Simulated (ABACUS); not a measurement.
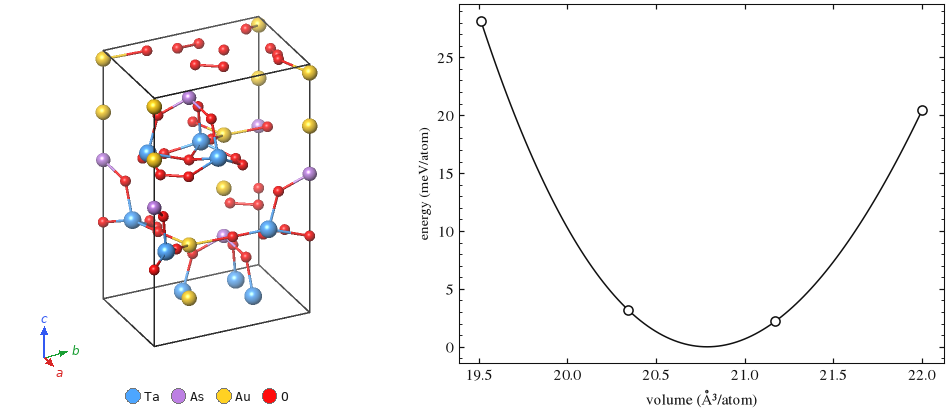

The plot gives the computed energy against volume for Ta₃AsAu₂O₁₃, space group R3m (No. 160) (cell built by us, not taken from a database). The conventional cell is drawn beside the plot.

Starting cell:
```
CELL_PARAMETERS angstrom
5.24237 3.02668 4.14273
-5.24237 3.02668 4.14273
0.00000 -6.05337 4.14273
ATOMIC_POSITIONS crystal
Ta 0.23108 0.57229 0.23108
Ta 0.23108 0.23108 0.57229
Ta 0.57229 0.23108 0.23108
As 0.55878 0.55878 0.55878
Au 0.96559 0.96559 0.96559
Au 0.75105 0.75105 0.75105
O 0.40884 0.66762 0.40884
O 0.40884 0.40884 0.66762
O 0.66762 0.40884 0.40884
O 0.49726 0.01313 0.36024
O 0.36024 0.49726 0.01313
O 0.01313 0.36024 0.49726
O 0.36024 0.01313 0.49726
O 0.01313 0.49726 0.36024
O 0.49726 0.36024 0.01313
O 0.10963 0.74806 0.10963
O 0.10963 0.10963 0.74806
O 0.74806 0.10963 0.10963
O 0.30840 0.30840 0.30840
```

Method: DFT in plane waves or numerical atomic orbitals with pseudopotentials, no spin polarisation; energies at scaled volumes of the given cell, shape and fractions fixed, counted from the fit's minimum, third-order Birch-Murnaghan fit (ABACUS 3.10.1). Level: PBE.

- k mesh: 3×3×3
- occupations: Fermi–Dirac
- smearing width: 0.05 eV
- potentials: SPMS ONCV 1.0 PBE
- wave cutoff: 1361 eV
- density cutoff: 5442 eV
- program settings: basis TZDP

From this curve and the settings, what does the calculation give for the pressure at the same points?

The pressure falls from 7.48 GPa at volume 19.51 Å³/atom to −5.14 GPa at 22.00 Å³/atom, and changes sign near 20.81 Å³/atom.

```csv
volume (Å³/atom),pressure (GPa)
19.51,7.48
20.34,2.34
21.17,-1.80
22.00,-5.14
```

Note: home made orbitals; spin-orbit coupling left out, heavy elements; shape and atomic fractions are frozen while scaling, which makes layered, chain and framework solids too stiff.

Time and hardware: 5 timed runs behind this (PBE equation of state; inputs of 19 atoms) took 72 s to 5 min of wall time each (median 77 s), on 8 MPI ranks of AMD EPYC 7R13 (Zen 3). Launch command: `OMP_NUM_THREADS=1 mpirun -np 8 abacus > log`. The hosts were shared with other jobs.
